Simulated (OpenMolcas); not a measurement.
## CH2GeN: energy and gradient calculation (part 1 of 4)

System: CH2GeN, multiplicity 2, SMILES N#[C][GeH2].
Method: CASSCF/ANO-S-VDZP (OpenMolcas 26.06).

The geometry comes from this level: PBE0-D4/def2-TZVP.

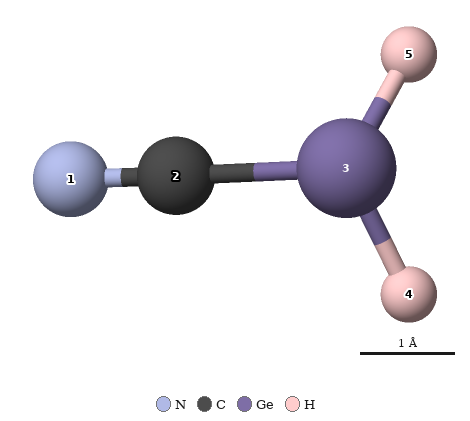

*The structure (ball-and-stick view, seen on its broad side; atoms are numbered from 1 in the order of the input). Sticks mark near contacts.*

### The input
```
&GATEWAY
COORD
5
angstrom
N        1.590700      -1.029300       1.293200
C        0.838400      -0.535900       0.570400
Ge      -0.315900       0.241400      -0.740100
H       -1.658900      -0.498000      -0.695900
H       -0.404300       1.748400      -0.468900
BASIS=ANO-S-VDZP
GROUP=NoSym
RICD
&SEWARD
&RASSCF
FILEORB=$CurrDir/step2.RasOrb
SPIN=2
NACTEL=7 0 0
INACTIVE=20
RAS2=7
CIROOT=4 4 1
RLXROOT=2
ORBLISTING=NoCore
ORBAPPEAR=Compact
&ALASKA
```

Hardware: 1 thread of Intel Xeon @ 2.50GHz (Skylake/Cascade Lake), 176 GiB of memory available, shared host.

Launched with:
```bash
export MOLCAS_MEM=1860
pymolcas step14.inp > step14.log
```

### Output
```
--- Start Module: gateway ---

                                              &GATEWAY

                       available to each process: 1.9 GB of memory, 1 thread

++    Symmetry information:
      ---------------------

                    Character Table for C1

                             E
                    a        1  x, y, xy, Rz, z, xz, Ry, yz, Rx, I
--

++    Basis set information:
      ----------------------

      Basis set label: N.ANO-S...3S2P1D.

      Electronic valence basis set:
      ------------------
      Associated Effective Charge   7.000000 au
      Associated Actual Charge      7.000000 au
      Nuclear Model: Point charge

      Shell  nPrim  nBasis  Cartesian Spherical Contaminant
         s      10       3        X
         p       6       2        X
         d       3       1                 X

      Basis set label: C.ANO-S...3S2P1D.

      Electronic valence basis set:
      ------------------
      Associated Effective Charge   6.000000 au
      Associated Actual Charge      6.000000 au
      Nuclear Model: Point charge

      Shell  nPrim  nBasis  Cartesian Spherical Contaminant
         s      10       3        X
         p       6       2        X
         d       3       1                 X

      Basis set label: GE.ANO-S...5S4P2D.

      Electronic valence basis set:
      ------------------
      Associated Effective Charge  32.000000 au
      Associated Actual Charge     32.000000 au
      Nuclear Model: Point charge

      Shell  nPrim  nBasis  Cartesian Spherical Contaminant
         s      17       5        X
         p      15       4        X
         d       9       2                 X

      Basis set label: H.ANO-S...2S1P.

      Electronic valence basis set:
      ------------------
      Associated Effective Charge   1.000000 au
      Associated Actual Charge      1.000000 au
      Nuclear Model: Point charge

      Shell  nPrim  nBasis  Cartesian Spherical Contaminant
         s       7       2        X
         p       3       1        X
--

++    Molecular structure info:
      -------------------------

                    ************************************************
                    **** Cartesian Coordinates / bohr, angstrom ****
                    ************************************************

     Center  Label                x              y              z                     x              y              z
        1      N1               3.005987      -1.945095       2.443794              1.590700      -1.029300       1.293200
        2      C2               1.584346      -1.012704       1.077900              0.838400      -0.535900       0.570400
        3      GE3             -0.596964       0.456180      -1.398586             -0.315900       0.241400      -0.740100
        4      H4              -3.134867      -0.941084      -1.315060             -1.658900      -0.498000      -0.695900
        5      H5              -0.764016       3.303997      -0.886093             -0.404300       1.748400      -0.468900

                    ***************************************
                    *    InterNuclear Distances / bohr    *
                    ***************************************

               1 N1            2 C2            3 GE3           4 H4            5 H5
    1 N1       0.000000
    2 C2       2.180844        0.000000
    3 GE3      5.788892        3.612301        0.000000
    4 H4       7.269602        5.291726        2.898322        0.000000
    5 H5       7.270078        5.292068        2.898382        4.881153        0.000000

                    *******************************************
                    *    InterNuclear Distances / angstrom    *
                    *******************************************

               1 N1            2 C2            3 GE3           4 H4            5 H5
    1 N1       0.000000
    2 C2       1.154053        0.000000
    3 GE3      3.063350        1.911548        0.000000
    4 H4       3.846908        2.800261        1.533726        0.000000
    5 H5       3.847160        2.800442        1.533758        2.582995        0.000000

                    **************************************
                    *    Valence Bond Angles / degree    *
                    **************************************
                          Atom centers                 Phi
                      4 H4       3 GE3      5 H5       114.72
--

            Nuclear Potential Energy            137.58487116 au

--- Stop Module: gateway /rc=_RC_ALL_IS_WELL_ ---
--- Module gateway spent 1 second ---

--- Start Module: seward ---

                                              &SEWARD

                       available to each process: 1.9 GB of memory, 1 thread

               SEWARD will generate:
                  Multipole Moment integrals up to order  2
                  Kinetic Energy integrals
                  Nuclear Attraction integrals (point charge)
                  One-Electron Hamiltonian integrals
                  Velocity integrals
                  Orbital angular momentum around (  0.1280  -0.0322  -0.5734 )
                  Velocity quadrupole around (  0.1280  -0.0322  -0.5734 )
                  RI decomposed two-electron repulsion integrals stored Cholesky style
                   - acCD auxiliary basis
                   - CD Threshold:   1.00E-04

                   Integrals are discarded if absolute value <: 1.00E-14
                   Integral cutoff threshold is set to       <: 1.00E-16

            Nuclear Potential Energy            137.58487116 au

      Basis set specifications :
      Symmetry species         a
      Basis functions           65

--- Stop Module: seward /rc=_RC_ALL_IS_WELL_ ---
--- Module seward spent 1 second ---

--- Start Module: rasscf ---

                                              &RASSCF

                       available to each process: 1.9 GB of memory, 1 thread

      Header of the ONEINT file:
      --------------------------

      OrdInt status: non-squared

      Cartesian coordinates in angstrom:
      -----------------------------------------------------
      No.  Label        X            Y            Z
      -----------------------------------------------------
       1   N1         1.59070000  -1.02930000   1.29320000
       2   C2         0.83840000  -0.53590000   0.57040000
       3   GE3       -0.31590000   0.24140000  -0.74010000
       4   H4        -1.65890000  -0.49800000  -0.69590000
       5   H5        -0.40430000   1.74840000  -0.46890000
      -----------------------------------------------------
      Nuclear repulsion energy =  137.58487116

++    Wave function specifications:
      -----------------------------

      Number of closed shell electrons          40
      Number of electrons in active shells       7
      Max number of holes in RAS1 space          0
      Max nr of electrons in RAS3 space          0
      Number of inactive orbitals               20
      Number of active orbitals                  7
      Number of secondary orbitals              38
      Spin quantum number                      0.5
      State symmetry                             1
--

++    Orbital specifications:
      -----------------------

      Symmetry species                           1
                                                 a
      Frozen orbitals                            0
      Inactive orbitals                         20
      Active orbitals                            7
      RAS1 orbitals                              0
      RAS2 orbitals                              7
      RAS3 orbitals                              0
      Secondary orbitals                        38
      Deleted orbitals                           0
      Number of basis functions                 65
--

++    CI expansion specifications:
      ----------------------------

      Number of CSFs                           784
      Number of determinants                  1225
      Number of root(s) required                 4
      Root chosen for geometry opt.              2
      CI roots used                              1     2     3     4
      weights                                0.250 0.250 0.250 0.250
      highest root included in the CI            4
      max. size of the explicit Hamiltonian    200
--

++    Optimization specifications:
      ----------------------------

      RASSCF algorithm: LK RI/DF
      Maximum number of macro iterations       200
      Maximum number of SX iterations          100
      Threshold for RASSCF energy            1.000E-08
      Threshold for max MO rotation          1.000E-01
      Threshold for max BLB element          1.000E-04
      Level shift parameter                  5.000E-01
      Make Quasi-Newton update
--

      The MO-coefficients are taken from the file:
      step2.RasOrb
      Title: RASSCF average (pseudo-natural) orbitals

      Total molecular charge    0.00

      ************************************************************************************************************************
      *                                            Wave function control section                                             *
      ************************************************************************************************************************

                                         RASSCF iterations: Energy and convergence statistics
                                         ----------------------------------------------------

          iter iter root      energy       change     param      element    value   shift minimum  type update hh:mm:ss
 Nr of preliminary CI iterations:   4
      Total energies have been shifted. Add                -2000.00 au
        1   1    6    0  -168.77424569    0.00E+00   2.19E-04   17  54 1 -6.77E-05   0.24   0.00    SX    NO    0:00:00
        2   1    5    0  -168.77424574   -5.15E-08*  4.98E-05   23  48 1 -1.90E-05   0.24   0.00    SX    NO    0:00:00
        3   1    4    0  -168.77424574   -3.43E-09  -2.48E-05   24  31 1  5.53E-06   0.24   0.00    SX    NO    0:00:00
        4   6    5    0  -168.77424717   -1.43E-06*  1.83E-04   22  35 1 -5.14E-05   0.24   0.00    SX    NO    0:00:00
        5   3    5    0  -168.77424720   -2.61E-08*  2.04E-04   17  54 1  4.15E-05   0.24   1.42    QN   YES    0:00:00
        6   4    5    0  -168.77424721   -8.99E-09   8.99E-05   22  35 1  2.96E-05   0.24   0.70    QN   YES    0:00:00
      Convergence after  6 iterations
        7   1    5    0  -168.77424721   -2.73E-09   8.99E-05   19  37 1 -1.97E-05   0.24   0.70    QN   YES    0:00:00

      ************************************************************************************************************************
                                                      Wave function printout:
                       occupation of active orbitals, and spin coupling of open shells (u,d: Spin up or down)
      ************************************************************************************************************************

      Note: transformation to natural orbitals
      has been made, which may change the order of the CSFs.

      printout of CI-coefficients larger than  0.05 for root  1
      energy=   -2168.945305
      conf/sym  1111111     Coeff  Weight
             1  222u000   0.92888 0.86282
             3  2u22000  -0.06977 0.00487
             6  22200u0   0.23755 0.05643
            12  2u2d0u0  -0.05565 0.00310
            27  20220u0  -0.05788 0.00335
           110  202u020   0.11024 0.01215
           117  ud2udu0  -0.06101 0.00372
           118  ud2uud0  -0.08174 0.00668
           125  022u200   0.12723 0.01619
           399  uu2udd0  -0.05879 0.00346

      printout of CI-coefficients larger than  0.05 for root  2
      energy=   -2168.746315
      conf/sym  1111111     Coeff  Weight
             1  222u000  -0.10575 0.01118
             3  2u22000  -0.81800 0.66912
             6  22200u0   0.22711 0.05158
            12  2u2d0u0   0.31798 0.10111
            14  u22du00  -0.27030 0.07306
            27  20220u0  -0.05239 0.00274
            39  2u2u0d0   0.09047 0.00819
            41  u22ud00  -0.08100 0.00656
            65  2u20020   0.17348 0.03010
            73  u220ud0  -0.06865 0.00471
           224  0u22200  -0.11643 0.01356
           337  0u2d2u0  -0.06612 0.00437

      printout of CI-coefficients larger than  0.05 for root  3
      energy=   -2168.726012
      conf/sym  1111111     Coeff  Weight
             4  u222000  -0.93204 0.86870
             5  2220u00  -0.07902 0.00624
            11  2u2du00  -0.13760 0.01893
            15  u22d0u0   0.16600 0.02756
            42  u22u0d0   0.12136 0.01473
            74  u220020   0.16263 0.02645
           203  02u2u0d  -0.05155 0.00266
           218  u022020   0.07199 0.00518
           226  0u22ud0  -0.09010 0.00812

      printout of CI-coefficients larger than  0.05 for root  4
      energy=   -2168.679357
      conf/sym  1111111     Coeff  Weight
             3  2u22000   0.31032 0.09630
            14  u22du00  -0.74323 0.55238
            29  ud22u00   0.10785 0.01163
            41  u22ud00  -0.49221 0.24227
            50  uu22d00   0.05109 0.00261
            73  u220ud0  -0.23367 0.05460
           118  ud2uud0   0.05516 0.00304
           217  u022ud0   0.05766 0.00332
           330  u02du20   0.10741 0.01154
           487  u02ud20   0.06371 0.00406

      Natural orbitals and occupation numbers for root  1
      sym 1:   1.933919   1.935110   1.984320   1.001379   0.065839   0.063290   0.016143

      Natural orbitals and occupation numbers for root  2
      sym 1:   1.857464   1.095497   1.985580   1.691521   0.142225   0.213077   0.014637

      Natural orbitals and occupation numbers for root  3
      sym 1:   1.013176   1.952821   1.986579   1.878131   0.049590   0.106025   0.013679

      Natural orbitals and occupation numbers for root  4
      sym 1:   1.099419   1.848401   1.986228   1.091257   0.900565   0.060198   0.013932

      ************************************************************************************************************************
      *                                                    Final results                                                     *
      ************************************************************************************************************************

++    Final optimization conditions:
      ------------------------------

      Average CI energy                           -2168.77424721
      RASSCF energy for state  2                  -2168.74631488
      Super-CI energy                                -0.00000000
      RASSCF energy change                            0.00000000
      Max change in MO coefficients              -2.972E-04
      Max non-diagonal density matrix element     8.987E-05
      Maximum BLB matrix element                 -1.967E-05
      (orbital pair  19,  37 in symmetry   1)
      Norm of electronic gradient            6.842E-02
--

      Final state energy(ies):
      ------------------------

::    RASSCF root number  1 Total energy:  -2168.94530503
::    RASSCF root number  2 Total energy:  -2168.74631488
::    RASSCF root number  3 Total energy:  -2168.72601212
::    RASSCF root number  4 Total energy:  -2168.67935681

++    Molecular orbitals:
      -------------------

      Pseudonatural active orbitals and approximate occupation numbers

      MOLECULAR ORBITALS FOR SYMMETRY SPECIES 1: a

      INDEX  ENERGY  OCCUPATION COEFFICIENTS ...
          1 -405.2492    2.0000
                29 GE3    1s     ( 0.9937)  30 GE3    2s     (-0.1120)
          2  -52.1582    2.0000
                29 GE3    1s     ( 0.1121)  30 GE3    2s     ( 0.9847)  31 GE3    3s     (-0.1336)
          3  -46.2472    2.0000
                42 GE3    2pz    ( 0.9959)
          4  -46.2464    2.0000
                34 GE3    2px    ( 0.8724)  38 GE3    2py    (-0.4883)
          5  -46.2460    2.0000
                34 GE3    2px    ( 0.4856)  38 GE3    2py    ( 0.8696)
          6  -15.6066    2.0000
                 1 N1     1s     ( 1.0005)
          7  -11.2986    2.0000
                15 C2     1s     (-0.9996)
          8   -7.2039    2.0000
                30 GE3    2s     (-0.1338)  31 GE3    3s     (-0.9909)
          9   -5.1808    2.0000
                35 GE3    3px    (-0.5208)  39 GE3    3py    ( 0.3686)  43 GE3    3pz    (-0.7696)
         10   -5.1782    2.0000
                35 GE3    3px    ( 0.4856)  39 GE3    3py    ( 0.8693)
         11   -5.1780    2.0000
                35 GE3    3px    (-0.7016)  39 GE3    3py    ( 0.3281)  43 GE3    3pz    ( 0.6321)
         12   -1.6580    2.0000
                46 GE3    3d2-   ( 0.3912)  48 GE3    3d1-   ( 0.4771)  50 GE3    3d0    (-0.4073)  52 GE3    3d1+   (-0.6497)
                54 GE3    3d2+   (-0.1579)
         13   -1.6538    2.0000
                46 GE3    3d2-   ( 0.4781)  48 GE3    3d1-   ( 0.2052)  52 GE3    3d1+   ( 0.2110)  54 GE3    3d2+   ( 0.8239)

         14   -1.6530    2.0000
                46 GE3    3d2-   (-0.3206)  50 GE3    3d0    (-0.8843)  52 GE3    3d1+   ( 0.2889)  54 GE3    3d2+   ( 0.1692)
```

Cost: the OpenMolcas run behind this (5 atoms in its input) took 14 s on one thread of Intel Xeon Platinum 8259CL (Skylake/Cascade Lake). The machine was shared with other jobs, which can slow a run.
